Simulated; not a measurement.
# BH2NSi: what the fields show

Input file:

```
crystal:
  periodic: [false, false, false]
  atoms:
    - symbol: B
      position_ang: [0.848524, -1.695351, -3.732672]
    - symbol: N
      position_ang: [-0.103958, -0.859635, -3.130559]
    - symbol: Si
      position_ang: [-1.191536, 0.094723, -2.442960]
    - symbol: H
      position_ang: [0.557478, -2.844845, -4.031235]
    - symbol: H
      position_ang: [1.975033, -1.278877, -3.962263]
basis:
  gaussian:
    orbitals: def2-TZVPD
hamiltonian:
  xc: {name: PBE0}
output: {forces: true, orbitals: {seedname: orbitals}}
```

Launched as:

```sh
dft run input.yaml --threads 1 --pin off --max-ram 2610MiB --events-out events.jsonl --progress --plain --runs-dir runs
```

Geometry: PBE-D3(BJ)/def2-SVP.

Computed with isolated molecule in a Gaussian basis; Kohn-Sham density functional theory, functional PBE0.

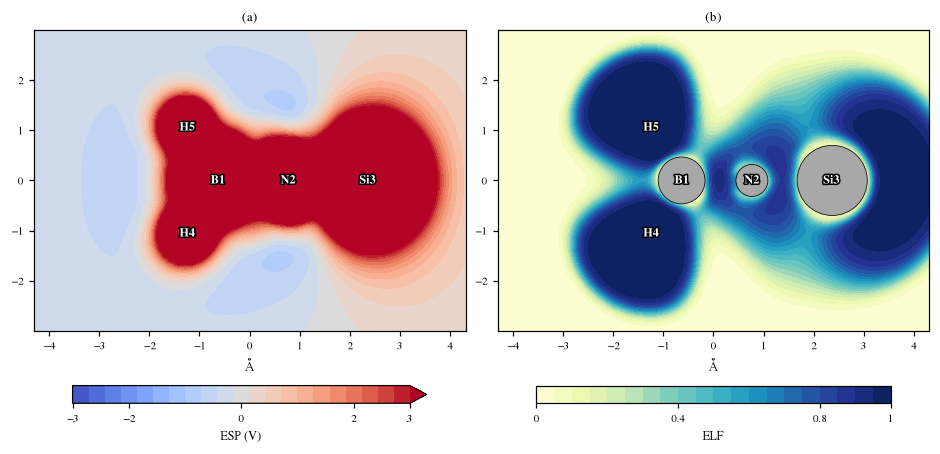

Figure 1. (a) electrostatic potential; (b) electron localisation function on the molecular plane. Grey discs cover the atomic cores in the ELF map.

### Read the bonding off the picture.

The section cuts through B, N, Si and H sites.
B–N (1.40 Å): the ELF peaks at about 0.90 between the atoms (a short, strongly polar bond).
Si–N (1.60 Å): the ELF peaks at about 0.85 between the atoms, as expected for a short, strongly polar bond.
B–H (1.22 Å): the ELF climbs to about 1 towards the hydrogen, as it does in any bond to H; an ordinary covalent bond to hydrogen.
The ELF also peaks beside Si3, away from the bonds: lone-pair regions.
In this plane, outside the dense part of the molecule, the potential is most negative (−0.8 V) near N2.

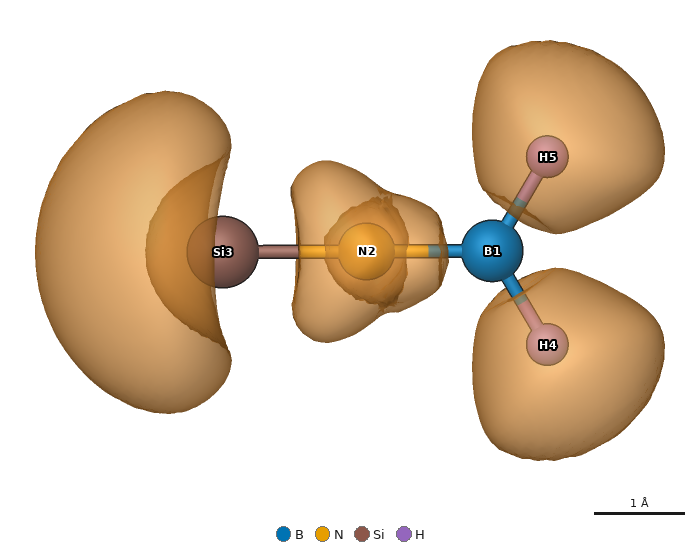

Figure 2. Isosurface of the electron localisation function at 0.75 (orange), seen across its widest extent. Core shells and regions of very low density are left out.

### Where are the electrons localised?

The ELF exceeds this value in two regions around hydrogen nuclei, one region on N in which the atom's valence shell and bonds are merged and one lobe on Si, pointing away from the bonds (lone pairs).

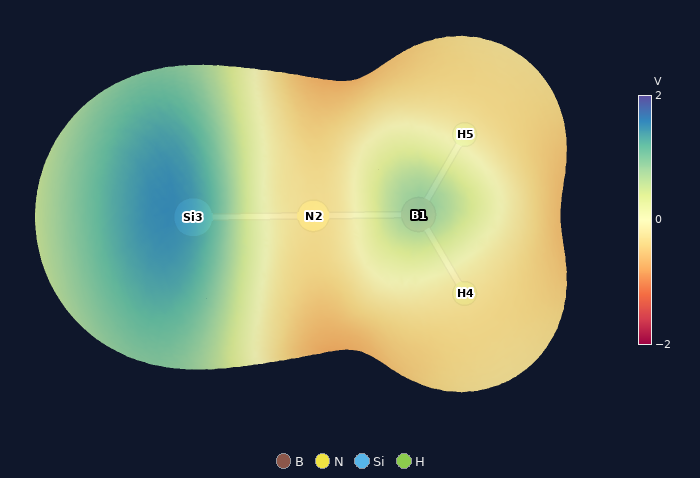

Figure 3. The molecular electrostatic potential painted on the density surface at 0.002 e/bohr³, seen across its widest extent; the colour scale runs from red (negative) to blue (positive).

### Which sites attract a positive test charge, and which a negative one?

A positive charge is drawn to the negative regions and a negative charge to the positive ones. The most negative region (about −0.7 V) lies over N2, the most positive (about +1.5 V) over Si3.

### How polar is the molecule by this calculation?

Its dipole moment is 2.23 D.

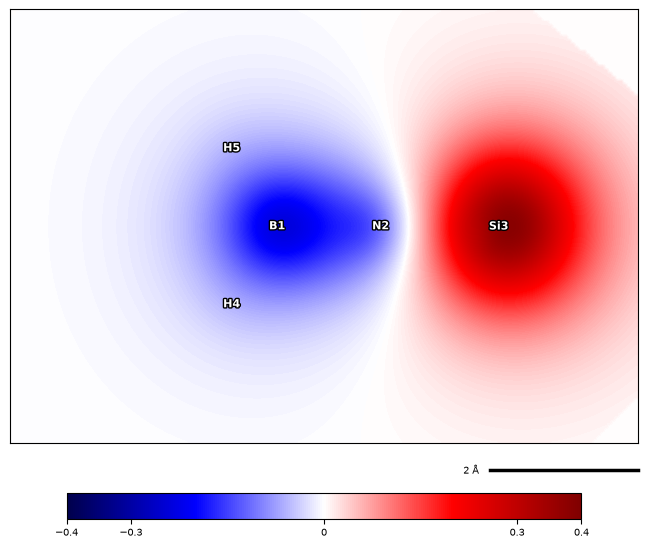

Figure 4. The LUMO on a plane 0.8 Å above the molecular plane (values in Å⁻³ᐟ²; the overall sign is arbitrary).

### Describe this orbital and give its energy.

By Hirshfeld shares it lies mainly on Si3 (about 70 %), B1 (about 15 %) and N2 (about 10 %); it changes sign across the molecular plane (π type); π-bonding across B1–N2. Its energy is −2.50 eV.

Timing: the run behind this (5 atoms in its input) needed 3.6 s (wall time) on one thread of Arm Neoverse V1. The host was shared with other jobs. The program was a development build.
